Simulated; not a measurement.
C18H12 (tet) (charge +2)

Input

```
crystal:
  periodic: [false, false, false]
  atoms:
    - { symbol: C, position_ang: [-4.82519372, 0.9281251, -0.29703503] }
    - { symbol: C, position_ang: [-4.93123493, -0.46357388, -0.18315759] }
    - { symbol: C, position_ang: [-3.74085741, -1.21769001, -0.08188818] }
    - { symbol: C, position_ang: [-2.48707218, -0.59906865, -0.09166378] }
    - { symbol: C, position_ang: [-1.28425682, -1.31006427, -0.00218966] }
    - { symbol: C, position_ang: [-0.03924677, -0.7064536, -0.03727477] }
    - { symbol: C, position_ang: [1.16379367, -1.45430068, 0.06424953] }
    - { symbol: C, position_ang: [2.4097535, -0.80331852, 0.05944716] }
    - { symbol: C, position_ang: [3.59065215, -1.56691993, 0.16117245] }
    - { symbol: C, position_ang: [4.84147487, -0.93144836, 0.13220969] }
    - { symbol: C, position_ang: [4.92005056, 0.48056111, 0.00367877] }
    - { symbol: C, position_ang: [3.73376583, 1.20338234, -0.10623083] }
    - { symbol: C, position_ang: [2.47306208, 0.57569124, -0.05174022] }
    - { symbol: C, position_ang: [1.29175086, 1.31092715, -0.15433325] }
    - { symbol: C, position_ang: [0.03163729, 0.68356859, -0.1476565] }
    - { symbol: C, position_ang: [-1.15985594, 1.43455118, -0.23929286] }
    - { symbol: C, position_ang: [-2.43429258, 0.81550238, -0.21043817] }
    - { symbol: C, position_ang: [-3.59236202, 1.57087187, -0.30721609] }
    - { symbol: H, position_ang: [-5.73994457, 1.49912699, -0.36612167] }
    - { symbol: H, position_ang: [-5.8973789, -0.96425885, -0.18263472] }
    - { symbol: H, position_ang: [-3.80445852, -2.27931262, 0.00845585] }
    - { symbol: H, position_ang: [-1.33011355, -2.41703728, 0.09141617] }
    - { symbol: H, position_ang: [1.10152946, -2.53710195, 0.17309947] }
    - { symbol: H, position_ang: [3.58650978, -2.65320931, 0.25710338] }
    - { symbol: H, position_ang: [5.75327493, -1.49261373, 0.21592788] }
    - { symbol: H, position_ang: [5.88553216, 0.96466163, 0.00249087] }
    - { symbol: H, position_ang: [3.80097236, 2.30656663, -0.18762669] }
    - { symbol: H, position_ang: [1.35024563, 2.41643077, -0.26178912] }
    - { symbol: H, position_ang: [-1.09854937, 2.53813882, -0.33246104] }
    - { symbol: H, position_ang: [-3.57601657, 2.61380262, -0.42132841] }
total_charge: 2
basis:
  gaussian: { orbitals: def2-SVP }
hamiltonian:
  xc: { name: B3LYP }
relax:
  f_tol: 0.015
  max_steps: 80
output:
  orbitals: {}
```

Launched as:

```sh
dft run input.yaml --threads 4 --pin off --max-ram 10240MiB --backend cpu --events-out ev --progress --plain --runs-dir out
```

The fields are those of the relaxed geometry.

Level of theory: DFT custom functional, Gaussian basis def2-SVP.

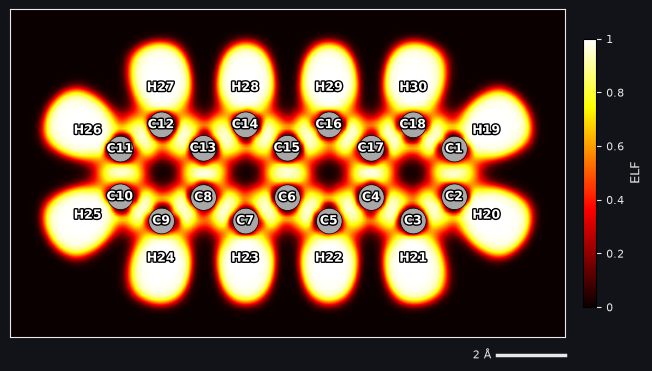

Figure 1. Electron localisation function on the molecular plane. Grey discs cover the atomic cores.

Read the bonding off the picture.

- The plane passes through C and H nuclei.
- C–C (1.40 Å): the ELF peaks at about 0.95 between the atoms (a covalent bond).
- C–H (1.09 Å): the ELF climbs to about 1 towards the hydrogen, as it does in any bond to H: an ordinary covalent bond to hydrogen.
- C–C (1.45 Å): the ELF peaks at about 1 between the atoms, as expected for localised, covalent bonding.

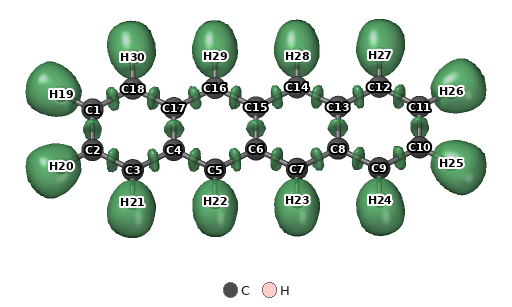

Figure 2. Isosurface of the electron localisation function at 0.9 (green), seen at a tilt. Core shells and regions of very low density are left out.

Describe the localisation domains.

The ELF exceeds this value in 21 regions between bonded C–C atoms (shared pairs) and twelve regions around hydrogen nuclei.

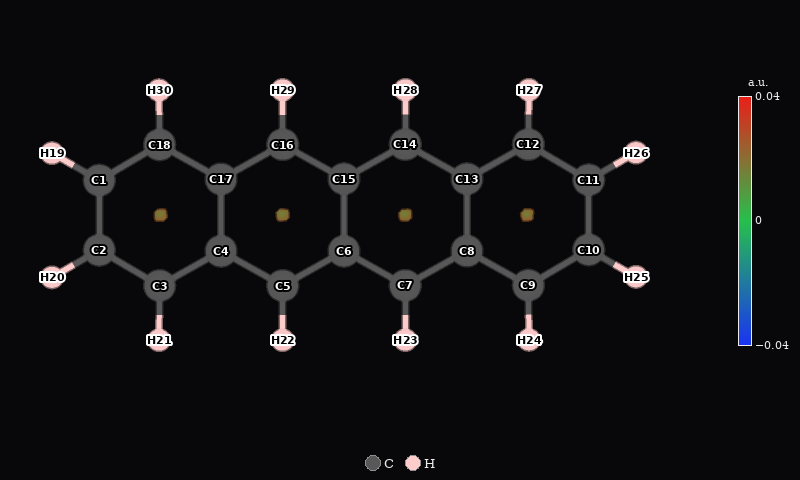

Figure 3. Non-covalent interaction (NCI) plot: the surface where the reduced density gradient is 0.5, for densities under 0.05 a.u., coloured by sign(λ₂)ρ; seen across its widest extent.

Which non-covalent interactions does the plot reveal?

Inside the ring or cage of C1, C2, C3, C4, C17 and C18: steric crowding (red); inside the ring or cage of C4, C5, C6, C15, C16 and C17: steric crowding (red); inside the ring or cage of C6, C7, C8, C13, C14 and C15: steric crowding (red); inside the ring or cage of C8, C9, C10, C11, C12 and C13: steric crowding (red).

Cost: the run behind this (30 atoms in its input) took 2.9 min (wall time) on 4 threads of Intel Xeon Platinum 8259CL (Skylake/Cascade Lake), with a peak memory of 2.2 GiB. The host was shared, so the time is rough. The program was a development build.
